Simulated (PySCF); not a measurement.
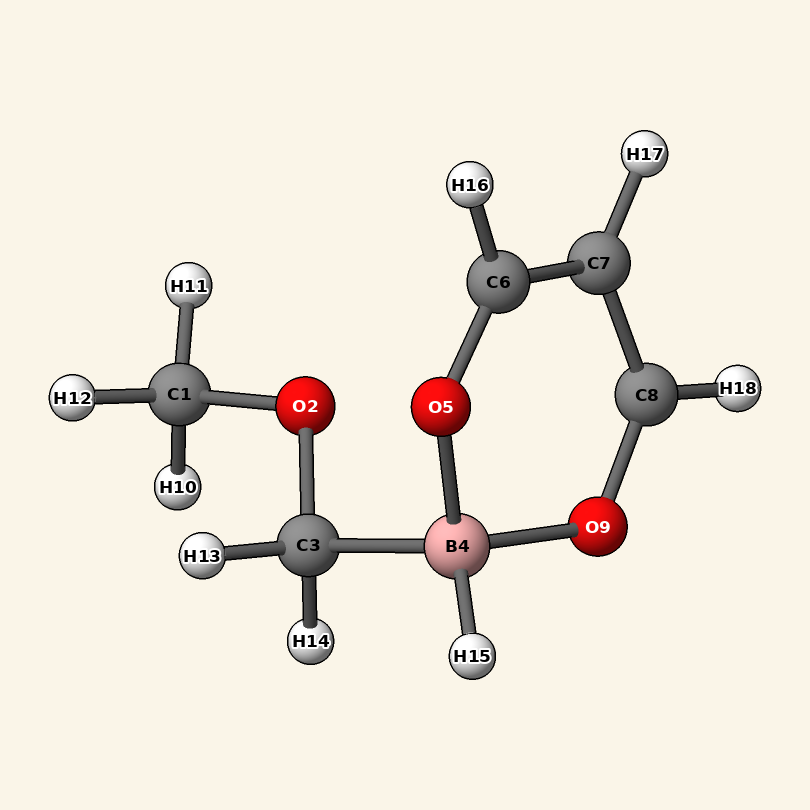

The questions are on isotropic NMR shieldings of the H atoms. Geometry: an end point of a reaction path computed with GFN2-xTB. Method: GIAO PBE0/pcSseg-1 NMR shielding, non-relativistic, gas phase (PySCF 2.14.0).

### Which H atom is the most shielded (lowest chemical shift)?

H13 (28.81 ppm).

### Which H atom is the least shielded (highest chemical shift)?

H16, H18 (23.88 ppm).

### How wide is the range of H shifts?

4.93 ppm.

List the isotropic NMR shieldings of the H atoms.

| atom | σ (ppm) |
| --- | --- |
| H10 | 28.48 |
| H11 | 27.81 |
| H12 | 28.48 |
| H13 | 28.81 |
| H14 | 28.74 |
| H15 | 27.73 |
| H16 | 23.88 |
| H17 | 26.32 |
| H18 | 23.88 |

The PBE0/pcSseg-1 NMR shielding run behind this (18 atoms in its input) took 82 s (wall time) on one thread (processor not recorded).
